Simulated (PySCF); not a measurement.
Run report: C2H3NO3Si, core-level calculation

System: C2H3NO3Si.
Method: delta-SCF UKS SCAN, pcX-2 on the ionised atom, pcseg-1 elsewhere, spin-free X2C (PySCF 2.14.0).

Figures and captions count atoms from 1; the log counts them from 0 in places.

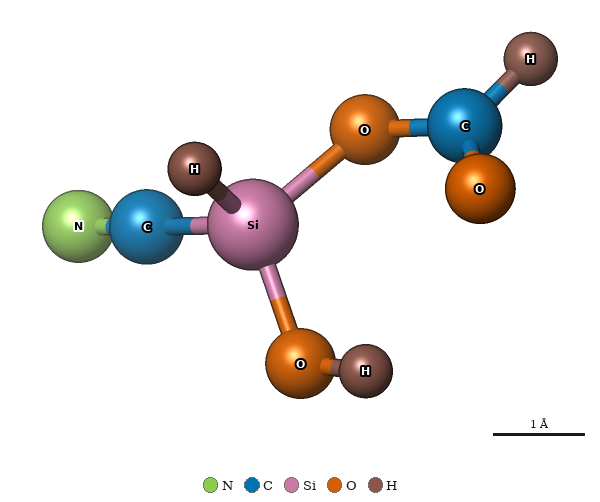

Fig. 1: The structure as given in the input (ball-and-stick view, seen at a tilt). Bond lengths as drawn: C–H 1.11 Å, C–N 1.16 Å, C–O 1.20 to 1.33 Å, C–Si 1.85 Å, H–O 0.97 Å, H–Si 1.48 Å and O–Si 1.63 to 1.71 Å.

### Results in brief

```tsv
quantity	value
outcome	converged
hardware	1 CPU thread, shared host
wall time	58 s
peak memory	0.55 GiB
```

### Input
```
{"job": {"kind": "xps"}, "charge": 0, "multiplicity": 1}
N     -1.326339     3.035742     0.210287
C     -1.066357     1.906753     0.212936
Si    -0.653868     0.108368     0.267474
O     -1.395730    -0.579465    -1.016835
O      1.051310     0.098263     0.115676
C      1.616406    -1.084586    -0.095211
O      0.992011    -2.103504    -0.236497
H     -0.998724    -0.454486     1.588453
H     -1.143339    -1.500730    -1.163730
H      2.721922    -1.017856    -0.127038
```

The first line tells a small driver script what to run in PySCF; the rest is the geometry in Å.

Command:
```bash
OMP_NUM_THREADS=1 python <driver script> task.json out
```

### Output
```
ground state, core basis on atom 0 (N), 148 functions
  cycle   1  E = -648.36404107  |g| = 1.06e+00
  cycle   2  E = -647.61622691  |g| = 2.17e+00
  cycle   3  E = -648.52431979  |g| = 5.11e-01
  cycle   4  E = -648.57529501  |g| = 1.44e-01
  cycle   5  E = -648.57832860  |g| = 8.16e-02
  cycle   6  E = -648.57957646  |g| = 3.14e-02
  cycle   7  E = -648.57977643  |g| = 6.56e-03
  cycle   8  E = -648.57978366  |g| = 3.11e-03
  cycle   9  E = -648.57978787  |g| = 9.19e-04
  cycle  10  E = -648.57978780  |g| = 1.52e-04
  E(ground) = -648.62751842 Eh
hole in N 1s of atom 0
[... 134 cycles left out ...]
  cycle   3  E = -627.42996148  |g| = 1.56e+00
  cycle   4  E = -628.65498111  |g| = 5.37e-01
  cycle   5  E = -628.63506467  |g| = 5.46e-01
  cycle   6  E = -628.77000609  |g| = 1.46e-01
  cycle   7  E = -628.77742779  |g| = 5.85e-02
  cycle   8  E = -628.77872508  |g| = 1.64e-02
  cycle   9  E = -628.77881559  |g| = 6.27e-03
  cycle  10  E = -628.77882942  |g| = 2.57e-03
  cycle  11  E = -628.77883268  |g| = 6.79e-04
  cycle  12  E = -628.77883299  |g| = 2.37e-04
  E(ion) = -628.82740785 Eh   <S^2> = 0.7646   hole on atom = 1.000   binding energy = 539.137 eV
```

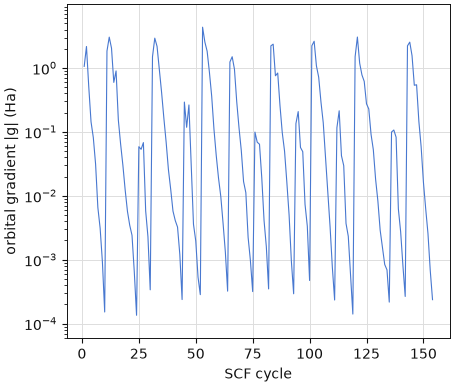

Fig. 2: Convergence of the self-consistent field: orbital gradient |g| against the SCF cycle. All cycles printed in the log are drawn one after another.

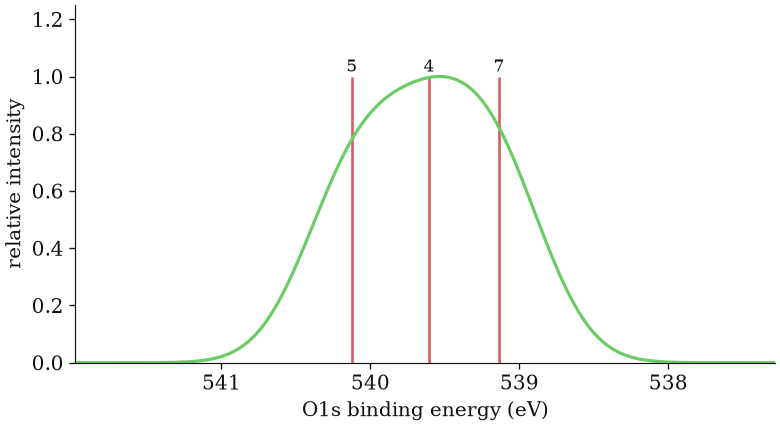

Fig. 3: O1s binding energies by ΔSCF of the atoms computed, labelled by atom number, with a Gaussian envelope of 0.8 eV full width. They run from 539.14 eV (atom 7) to 540.13 eV (atom 5).

Hardware: one thread of Arm Neoverse V1. The machine was shared with other jobs.
